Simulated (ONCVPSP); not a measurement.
Pseudopotential generation for Re

System: rhenium (Re, Z = 75), core [Kr] 4d10 4f14 5s2, reference valence 5p6 5d5 6s1 (an ion of charge +1), valence charge 13.
Method: ONCV potential, PBE, scalar-relativistic, made with ONCVPSP 4.0.1.

### The input
```
# ATOM AND REFERENCE CONFIGURATION
# atsym  z   nc   nv     iexc    psfile
  Re 75.00   11    3        4      upf
#
#   n    l    f
    1    0    2.00
    2    0    2.00
    2    1    6.00
    3    0    2.00
    3    1    6.00
    3    2   10.00
    4    0    2.00
    4    1    6.00
    4    2   10.00
    4    3   14.00
    5    0    2.00
    5    1    6.00
    5    2    5.00
    6    0    1.00
#
# PSEUDOPOTENTIAL AND OPTIMIZATION
# lmax
    2
#
#   l,   rc,      ep,       ncon, nbas, qcut
    0    2.20    0.00    4    7    3.00
    1    1.85    0.00    4    9    9.30
    2    1.65    0.00    4    9    6.10
#
# LOCAL POTENTIAL
# lloc, lpopt,  rc(5),   dvloc0
    4    5    1.05    3.00
#
# VANDERBILT-KLEINMAN-BYLANDER PROJECTORs
# l, nproj, debl
    0    2    3.30
    1    2    1.30
    2    1    0.90
#
# MODEL CORE CHARGE
# icmod, fcfact, rcfact
    1    0.25    0.00
#
# LOG DERIVATIVE ANALYSIS
# epsh1, epsh2, depsh
   -4.00    5.00    0.02
#
# OUTPUT GRID
# rlmax, drl
    6.00    0.01
#
# TEST CONFIGURATIONS
# ncnf
    4
# nvcnf
#   n    l    f
    3
    5    1    6.00
    5    2    5.00
    6    0    2.00
#
    3
    5    1    6.00
    5    2    5.00
    6    0    0.00
#
    3
    5    1    6.00
    5    2    4.00
    6    0    0.00
#
    3
    5    1    6.00
    5    2    5.50
    6    0    1.50
#
```

Launched with:
```bash
oncvpsp.x < Re.dat > Re.out
```

### Log (extracts)
```
ONCVPSP  (Optimized Norm-Conservinng Vanderbilt PSeudopotential)
scalar-relativistic version 4.0.1

#   n    l    f        energy (Ha)
    1    0    2.00    -2.6340258E+03
    2    0    2.00    -4.5691907E+02
    2    1    6.00    -3.9873415E+02
    3    0    2.00    -1.0600468E+02
    3    1    6.00    -8.8850921E+01
    3    2   10.00    -6.9420695E+01
    4    0    2.00    -2.2347952E+01
    4    1    6.00    -1.6722591E+01
    4    2   10.00    -9.6685231E+00
    4    3   14.00    -1.8400182E+00
    5    0    2.00    -3.4186006E+00
    5    1    6.00    -2.0142784E+00
    5    2    5.00    -4.7561849E-01
    6    0    1.00    -4.6610948E-01

Reference configufation results
  iterations    28
  all-electron total energy (Ha)   -1.66918873D+04

Begin loop to  construct optimized pseudo wave functions
and semi-local pseudopoentials for all angular momenta

   Wellstate for l =  0  n =  8
     eigenvalue =   2.8339
     asymptotic potential =   3.3339
     half-point radius =  3.5266

Calculating optimized projector #   1

 for l=   0

    Fraction of norm inside rc  0.252658
    Optimizing pswf for qcut=   2.99 a_B^-1,  ecut=   4.48 Ha
    Residual kinetic energy error=  5.76D-04 Ha

    Energy error per electron        Cutoff
         Ha          eV             Ha
         0.01000     0.27211        2.46
         0.00100     0.02721        4.02
         0.00010     0.00272       22.25
         0.00001     0.00027       27.92

Calculating optimized projector #   2

 for l=   0

    Fraction of norm inside rc  0.113455
    Optimizing pswf for qcut=   2.99 a_B^-1,  ecut=   4.48 Ha
    Residual kinetic energy error=  1.24D-01 Ha

    Energy error per electron        Cutoff
         Ha          eV             Ha
         0.01000     0.27211       13.56
         0.00100     0.02721       32.97
         0.00010     0.00272       38.91
         0.00001     0.00027       54.44

WARNING wellstate: negative energy specified for n= 6 l=  1
WARNING scattering state with energy  0.25000000
WARNING will be used for the first projector

   Wellstate for l =  1  n =  7
     eigenvalue =   0.2500
     asymptotic potential =   0.7500
     half-point radius =  6.5681

Calculating optimized projector #   1

 for l=   1

    Fraction of norm inside rc  0.925941
    Optimizing pswf for qcut=   9.31 a_B^-1,  ecut=  43.30 Ha
    Residual kinetic energy error=  4.50D-09 Ha

    Energy error per electron        Cutoff
         Ha          eV             Ha
         0.01000     0.27211        9.35
         0.00100     0.02721       21.29
         0.00010     0.00272       27.23
         0.00001     0.00027       31.93

Calculating optimized projector #   2

 for l=   1

    Fraction of norm inside rc  0.045512
    Optimizing pswf for qcut=   9.31 a_B^-1,  ecut=  43.30 Ha
    Residual kinetic energy error=  3.75D-09 Ha

    Energy error per electron        Cutoff
         Ha          eV             Ha
         0.01000     0.27211        7.27
         0.00100     0.02721       16.03
         0.00010     0.00272       25.42
         0.00001     0.00027       31.20

Calculating optimized projector #   1

 for l=   2

    Fraction of norm inside rc  0.472526
    Optimizing pswf for qcut=   6.11 a_B^-1,  ecut=  18.66 Ha
    Residual kinetic energy error=  6.87D-05 Ha

    Energy error per electron        Cutoff
         Ha          eV             Ha
         0.01000     0.27211       11.74
         0.00100     0.02721       15.32
         0.00010     0.00272       18.16
         0.00001     0.00027       30.31

Construct Vanderbilt / Kleinmman-Bylander projectors

B matrix Hermiticity error, ll=   0
   1   2   -2.1607E-04

  Orthonormal projector coefficients  1.1035E+01  1.5840E+00

B matrix Hermiticity error, ll=   1
   1   2   -2.1720E-04

  Orthonormal projector coefficients  9.6822E+00  1.4444E+00

Model core correction analysis
  based on d2Exc/dn_idn_j

d2excae - all-electron derivatives

   -2.505540D-02   -1.514452D-02   -2.264938D-03
   -1.541368D-02   -1.535406D-02   -4.329885D-03
   -2.852977D-03   -5.495185D-03   -3.519709D-03

d2excps - pseudofunction derivatives with no core correction

   -3.753122D-02   -1.914026D-02   -2.806841D-03
   -1.943728D-02   -1.733919D-02   -5.350277D-03
   -3.454878D-03   -6.634962D-03   -3.736868D-03

rms 2nd derivative error    4.652185E-03

Polynomial model core charge

d2excps - pseudofunction derivatives with core correction

   -2.518904D-02   -1.513502D-02   -2.656510D-03
   -1.540411D-02   -1.536503D-02   -5.130633D-03
   -3.244441D-03   -6.296017D-03   -3.580807D-03

rms 2nd derivative error    4.230836E-04

Pseudoatom total energy  -54.936209

Diagnostic tests using Vanderbilt-Kleinman-Bylander pseudopotentials
  1 or more projectors used as specified by nproj input data

   l    rcore       rmatch      e in        delta e   norm test  slope test

   0   2.2111478   2.2782830  -0.4661095  -0.0000003   1.0000254   1.0000143
   0   2.2111478   2.2782830   2.8338905   0.0000190   1.0006386   1.0006386

   1   1.8589869   1.9154298  -2.0142784   0.0000002   1.0001620   1.0001643
   1   1.8589869   1.9154298   0.2500000   0.0000217   1.0002735   1.0002735

   2   1.6592610   1.7096397  -0.4756185   0.0000016   1.0000026   1.0000099

 Testing for bound ghosts
   n   l    E NL Schr. Eq   E Basis Diag.   E Cutoff

       0                       -6.143157     38.01  WARNING - GHOST(-)
   1   0       -0.466110       -0.462648     38.01

   2   1       -2.014278       -2.014276    114.86

   3   2       -0.475617       -0.470259    124.88

 Testing for highly-localized positive-energy ghosts
       l    <radius>/rc     E Basis Diag.   E Cutoff

       0        0.744084        3.419369     38.01  WARNING - GHOST(+)

Test configuration 0

   n   l     f        eae           eps        diff
   1   0  2.0000-2634.02579288
   2   0  2.0000 -456.91906887
   2   1  6.0000 -398.73414772
   3   0  2.0000 -106.00467843
   3   1  6.0000  -88.85092106
   3   2 10.0000  -69.42069518
   4   0  2.0000  -22.34795228
   4   1  6.0000  -16.72259074
   4   2 10.0000   -9.66852308
   4   3 14.0000   -1.84001823
   5   0  2.0000   -3.41860063
   5   1  6.0000   -2.01427839   -2.01427816    2.38D-07
   5   2  5.0000   -0.47561849   -0.47561689    1.60D-06
   6   0  1.0000   -0.46610948   -0.46610973   -2.54D-07

    Total energies and differences
      AE_ref= -1.66918873D+04  AE_tst= -1.66918873D+04  dif=  0.00D+00
      PS_ref= -5.49362088D+01  PS_tst= -5.49362088D+01  dif= -4.97D-14
      PSP excitation error=  4.97D-14

Test configuration 1

psatom: WARNING lschvkbb convergence error n,l,iter=   1   0  38
ea(ii),et,emin,emax -2.933388E-01 -3.226727E-01 -3.226727E-01 -3.226727E-01
run_config: WARNING for fully non-local PS atom, stg. 1
 WARNING no output for configuration 2

Test configuration 2

   n   l     f        eae           eps        diff
   1   0  2.0000-2634.35423161
   2   0  2.0000 -457.24468089
   2   1  6.0000 -399.05984850
   3   0  2.0000 -106.33033121
   3   1  6.0000  -89.17658001
   3   2 10.0000  -69.74620089
   4   0  2.0000  -22.67370831
   4   1  6.0000  -17.04829363
   4   2 10.0000   -9.99405792
   4   3 14.0000   -2.16536127
   5   0  2.0000   -3.74364655
   5   1  6.0000   -2.33935568   -2.33539540    3.96D-03
   5   2  5.0000   -0.78703669   -0.78614938    8.87D-04

    Total energies and differences
      AE_ref= -1.66918873D+04  AE_tst= -1.66912875D+04  dif=  6.00D-01
      PS_ref= -5.49362088D+01  PS_tst= -5.43357383D+01  dif=  6.00D-01
      PSP excitation error= -6.38D-04

Test configuration 3

   n   l     f        eae           eps        diff
   1   0  2.0000-2634.84724802
   2   0  2.0000 -457.73953200
   2   1  6.0000 -399.55472357
   3   0  2.0000 -106.82248097
   3   1  6.0000  -89.66873644
   3   2 10.0000  -70.23884887
   4   0  2.0000  -23.16502723
   4   1  6.0000  -17.53966736
   4   2 10.0000  -10.48553532
   4   3 14.0000   -2.65582947
   5   0  2.0000   -4.22725511
   5   1  6.0000   -2.81277826   -2.81035236    2.43D-03
   5   2  4.0000   -1.21493443   -1.21445466    4.80D-04

    Total energies and differences
      AE_ref= -1.66918873D+04  AE_tst= -1.66902905D+04  dif=  1.60D+00
      PS_ref= -5.49362088D+01  PS_tst= -5.33393919D+01  dif=  1.60D+00
      PSP excitation error= -2.24D-05

Test configuration 4

psatom: WARNING lschvkbb convergence error n,l,iter=   1   0  25
ea(ii),et,emin,emax -3.511025E-01 -3.862127E-01 -3.862127E-01 -3.862127E-01
run_config: WARNING for fully non-local PS atom, stg. 1
 WARNING no output for configuration 5
```

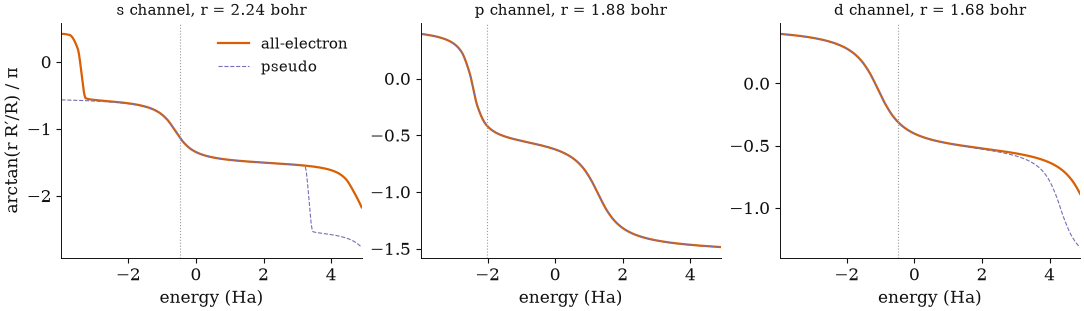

Fig. 1: Unwrapped phase arctan(r R′/R) in units of π against energy, all-electron (solid) and pseudo (dashed); the pseudo phase is matched to the all-electron one at the reference energy. Here R(r) is the radial function. A near-vertical step is a level narrower than the spacing of the points behind the curves. The dotted line marks the reference energy of the channel. Not drawn: f: not judged.

- Ghost states: Going away from the reference energies, the phases part by more than π/2 in: s at about 3.3 Ha (above its reference energy, pseudo phase lower, at the flagged ghost); s at about -3.4 Ha (below its reference energy, pseudo phase lower, at the 5s core level, which only the all-electron atom has). Such a step is either a state that only one of the two atoms has or an ordinary level shifted in energy. The separate test gives: GHOST(-) flagged for s at -167.2 eV; GHOST(+) flagged for s at 93.0 eV. The bound ghosts lie below the range of the plot.
- Range over which the phases agree within 0.05 rad: s: between about -3.0 and 3.3 Ha; p: over the whole range drawn; d: up to about 2.8 Ha.

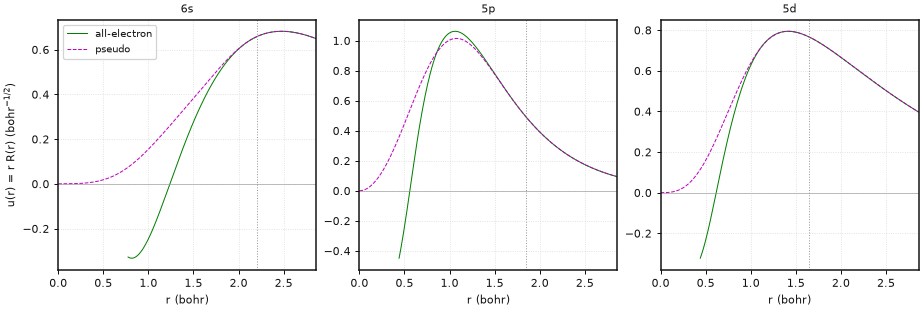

Fig. 2: Partial waves u(r) = r R(r), all-electron (solid) and pseudo (dashed). Dotted lines mark the matching radii. The innermost oscillations of some all-electron curves aren't drawn. Pseudo-waves: 6s has no node; 5p has no node; 5d has no node.

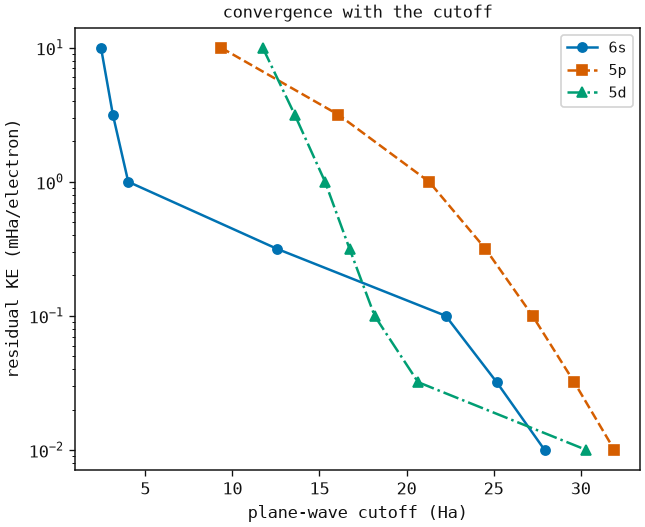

Fig. 3: Residual kinetic energy of the pseudo-waves (the first of each channel, and further valence shells) beyond the plane-wave cutoff, as the generator prints it.

- Cutoffs for the occupied states: 21 Ha for 1 mHa and 27 Ha for 0.1 mHa per electron. The first is set by 5p.
- Hardest wave at 1 mHa per electron: 5p, with rc = 1.85 bohr and qcut = 9.3 1/bohr. The optimisation minimises, but can't always remove, the kinetic energy above qcut²/2 = 43.2 Ha, and a larger rc would as a rule soften the wave at some cost in transferability.
- Cutoffs for 1 mHa per electron: 5p: 21 Ha; 5d: 15 Ha; 6s: 4.0 Ha. The potential isn't sound: its ghost test gives GHOST(-) flagged for s at -167.2 eV; GHOST(+) flagged for s at 93.0 eV.

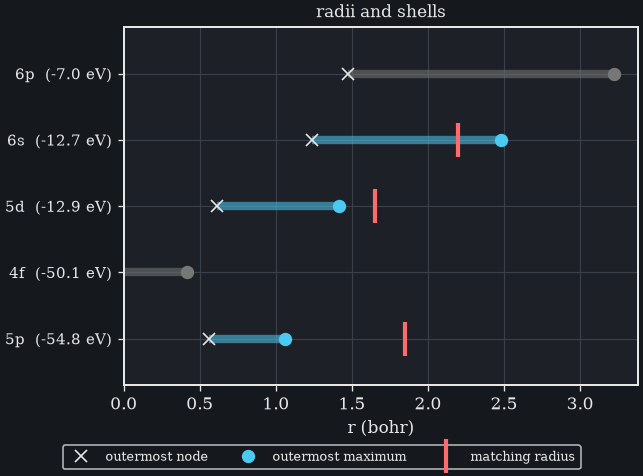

Fig. 4: Outer shells of the all-electron reference atom: each bar runs from the outermost node (or the nucleus) to the outermost maximum of u(r); the tick is the radius chosen for the pseudo-wave. Shells without a tick have no pseudo-wave of their own. Levels, nodes and maxima are from ld1.x, scalar-relativistic.

- Radii against the shells: 5p: 1.85 bohr, outside the maximum; 5d: 1.65 bohr, outside the maximum; 6s: 2.20 bohr, between node and maximum.

### Key numbers

- outcome: generated, with a ghost state
- cutoffs needed: 21 Ha and 27 Ha (the cutoffs at which the residual kinetic energy of the hardest occupied pseudo-wave falls to 1 and 0.1 mHa per electron)
- ghost test: GHOST(-) flagged for s at -167.2 eV; GHOST(+) flagged for s at 93.0 eV
- configuration tests: 2 of 4 tests not solved
- rms error of d²Exc/dni dnj: 4.65 mHa without and 0.42 mHa with the model core
- largest excitation error among the tests solved: -17 meV (all-electron minus pseudo) for 5p6 5d5 6s0
- range over which the phases arctan(r R′/R) at the test radius agree within 0.05 rad (a looser test near the poles than one of phase shifts): s: between about -3.0 and 3.3 Ha; p: over the whole range computed; d: up to about 2.8 Ha; f: not judged, local potential alone
- hardware: 1 CPU thread, shared host
- wall time: 3.7 s

### Notes

The potential has a bound ghost state, so it can't be used as it stands. The scattering phases part by more than π/2 and stay apart in s from about 3.4 Ha: a level there is either far displaced or one that only the pseudo-atom has. Warnings of the program, in the generation or the tests: wellstate: negative energy specified for n= 6 l= 1; psatom: WARNING lschvkbb convergence error n,l,iter= 1 0 25.
